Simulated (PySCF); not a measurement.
# C4F6 (hexafluoro-2-butyne) at 4 levels

We compute a comparison of 4 runs (B3LYP/def2-SVP, BHLYP/def2-SVP, BLYP/def2-SVP, r2SCAN/def2-SVP) of C4F6 (hexafluoro-2-butyne). 

Program for the calculation: PySCF 2.14.0.

## (1) Starting point

The species is C4F6 (10 atoms), meant as a singlet with charge 0. As SMILES, `FC(F)(F)C#CC(F)(F)F`. The shape is that of a PBE0-D4/def2-TZVP optimisation.

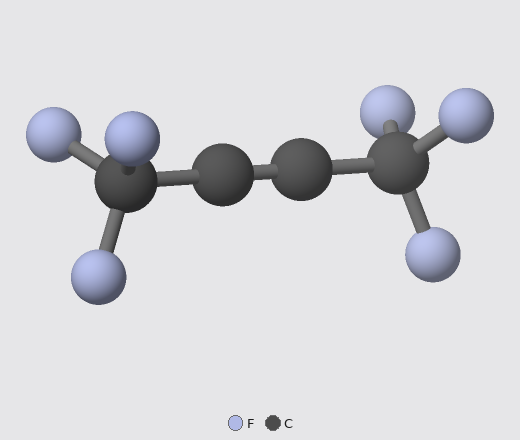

The structure, seen from a chosen angle (fluorine light blue, carbon dark grey).

## (2) The energy at B3LYP/def2-SVP (run 1)

Input file calc.py:

```python
# FC(F)(F)C#CC(F)(F)F
from pyscf import gto, dft

mol = gto.Mole()
mol.atom = '''
F     -0.457930    -2.575180    -1.070930
C     -0.670720    -1.314450    -1.443270
F     -1.976620    -1.159370    -1.652910
F     -0.038990    -1.111400    -2.597850
C     -0.193560    -0.380760    -0.417380
C      0.194700     0.379780     0.417740
C      0.670770     1.314410     1.443280
F      1.181570     0.656410     2.482260
F     -0.326350     2.077920     1.886260
F      1.617140     2.112640     0.952790
'''
mol.charge = 0
mol.max_memory = 1860
mol.verbose = 3
mol.basis = 'def2-svp'
mol.build()

mf = dft.RKS(mol, xc='b3lyp')
mf.grids.level = 5
mf.conv_tol = 1e-10
mf.kernel()
if not mf.converged:
    mf = mf.newton().run(mf.mo_coeff, mf.mo_occ)

etot = mf.e_tot
print('E = %.10f Eh' % etot)
```

Command:

```
OMP_NUM_THREADS=1 python calc.py
```

The log of the run:

```text
converged SCF energy = -750.832303547476
E = -750.8323035475 Eh
```

Run time: 47 s. Hardware: 1 thread of Intel Xeon at 2.70GHz, shared host; peak memory 0.92 GiB.

## (3) The energy at BHLYP/def2-SVP (run 2)

Input file calc.py:

```python
from pyscf import gto, dft

mol = gto.Mole()
mol.atom = '''
F       -0.457930      -2.575180      -1.070930
C       -0.670720      -1.314450      -1.443270
F       -1.976620      -1.159370      -1.652910
F       -0.038990      -1.111400      -2.597850
C       -0.193560      -0.380760      -0.417380
C        0.194700       0.379780       0.417740
C        0.670770       1.314410       1.443280
F        1.181570       0.656410       2.482260
F       -0.326350       2.077920       1.886260
F        1.617140       2.112640       0.952790
'''
mol.basis = 'def2-svp'
mol.charge = 0
mol.max_memory = 1860
mol.spin = 0
mol.verbose = 4
mol.build()

mf = dft.RKS(mol)
mf.xc = 'bhandhlyp'
mf.grids.level = 5
mf.conv_tol = 1e-10
mf.kernel()
if not mf.converged:
    mf = mf.newton().run(mf.mo_coeff, mf.mo_occ)

energy = mf.e_tot
print('E(%s) = %.9f' % ('BHLYP', energy))
```

Command:

```
OMP_NUM_THREADS=1 python calc.py
```

The log of the run:

```text
PySCF version 2.14.0

[... 78 lines left out ...]
converged SCF energy = -750.525277801146
E(BHLYP) = -750.525277801
```

Wall time 49 s (1 thread of Intel Xeon at 2.70GHz, shared host); peak memory 0.92 GiB.

Run 3 isn't shown in full; the table further down has it.

## (4) A single-point energy at r2SCAN/def2-SVP (run 4)

Input file calc.py:

```python
from pyscf import gto, dft

molecule = gto.M(
    atom=[
    ('F', (-0.457930, -2.575180, -1.070930)),
    ('C', (-0.670720, -1.314450, -1.443270)),
    ('F', (-1.976620, -1.159370, -1.652910)),
    ('F', (-0.038990, -1.111400, -2.597850)),
    ('C', (-0.193560, -0.380760, -0.417380)),
    ('C', (0.194700, 0.379780, 0.417740)),
    ('C', (0.670770, 1.314410, 1.443280)),
    ('F', (1.181570, 0.656410, 2.482260)),
    ('F', (-0.326350, 2.077920, 1.886260)),
    ('F', (1.617140, 2.112640, 0.952790)),
],
    max_memory=1860,
    basis='def2-svp',
    spin=0,
    verbose=3,
)

ks = dft.RKS(molecule)
ks.xc = 'r2scan'
ks.grids.level = 5
ks.conv_tol = 1e-10
ks.kernel()
if not ks.converged:
    ks = ks.newton().run(ks.mo_coeff, ks.mo_occ)

e_final = ks.e_tot
print('Final energy', e_final)
```

Command:

```
OMP_NUM_THREADS=1 python calc.py
```

The log of the run:

```text
converged SCF energy = -750.504897758849
Final energy -750.5048977588493
```

Wall time 87 s (1 thread of Intel Xeon at 2.70GHz, shared host); peak memory 0.93 GiB.

## (5) The series

| run | level | energy (Eh) | dipole moment (D) | HOMO energy (eV) | LUMO energy (eV) | wall time |
| --- | --- | --- | --- | --- | --- | --- |
| 1 | B3LYP/def2-SVP | -750.832304 | 0.00 | -9.62 | -1.20 | 47 s |
| 2 | BHLYP/def2-SVP | -750.525278 | 0.00 | -11.29 | 0.07 | 49 s |
| 3 | BLYP/def2-SVP | -750.745769 | 0.00 | -8.16 | -1.70 | 57 s |
| 4 | r2SCAN/def2-SVP | -750.504898 | 0.00 | -8.87 | -1.87 | 87 s |

## (6) Outcome

```
            quantity          value
 run 4: total energy  -750.50490 Eh
run 4: dipole moment         0.00 D
  run 4: HOMO energy       -8.87 eV
  run 4: LUMO energy       -1.87 eV
run 4: HOMO–LUMO gap        7.00 eV
```

**Reading.** The HOMO–LUMO gap runs from 6.46 eV (BLYP/def2-SVP) to 11.36 eV (BHLYP/def2-SVP). Totals of different functionals can't be ranked against each other. All runs together took 4 min, the longest 87 s.
